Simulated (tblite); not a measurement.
**Relaxed scan of C₄H₈ClNSi₂**

- system: C₄H₈ClNSi₂, SMILES N#C[C@@H]1[SiH2][SiH2][C@@H]1CCl
- method: GFN2-xTB relaxed scan under a harmonic restraint, gas phase (tblite 0.8.0)

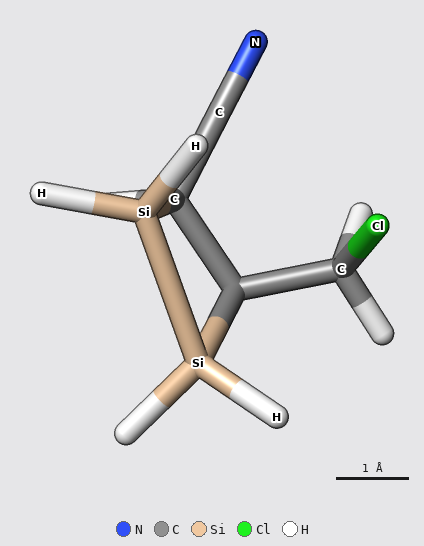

**Figure 1.** The input geometry (stick view, seen at a tilt). Bond lengths as drawn: C–C 1.42 to 1.56 Å, C–Cl 1.78 Å, C–H 1.09 Å, C–N 1.15 Å, C–Si 1.94 to 1.96 Å, H–Si 1.46 to 1.47 Å and Si–Si 2.33 Å.

Input
```
{"job": {"xc": "GFN2-xTB", "basis": "xTB", "coordinate": [["t", [4, 5, 2, 3], 1.0]], "kind": "drive"}, "charge": 0, "multiplicity": 1}
N      3.054259     0.669770     0.118837
C      1.971964     0.657950    -0.260951
C      0.619684     0.659067    -0.694701
Si    -0.588806     1.804998     0.334133
Si    -1.871666    -0.102620    -0.057679
C     -0.104459    -0.712838    -0.585660
C      0.513500    -1.611943     0.461669
Cl     0.349352    -0.877956     2.079267
H      0.611140     0.991976    -1.737165
H     -0.830967     3.048227    -0.413407
H     -0.053715     2.172359     1.641531
H     -2.512661    -0.975946     0.923061
H     -2.736713    -0.091123    -1.248392
H     -0.046790    -1.255261    -1.533718
H      1.582333    -1.772457     0.303828
H      0.001344    -2.573901     0.501970
```

The first line tells a small driver script what to run in tblite; the rest is the geometry in Å.

Launched with:
```bash
OMP_NUM_THREADS=1 python <driver script> task.json out
```

The program's output
```
point  coordinate     E/eV
  0      9.600     -639.56944
  1      0.700     -639.52316
  2     -8.700     -639.48603
  3    -17.900     -639.46869
```

Results in brief

| quantity | value |
| --- | --- |
| outcome | converged |
| hardware | 1 CPU thread, shared host |
| wall time | 1.6 s |
| peak memory | 0.19 GiB |

Hardware: one thread of Intel Xeon 6975P-C. The machine was shared with other jobs.
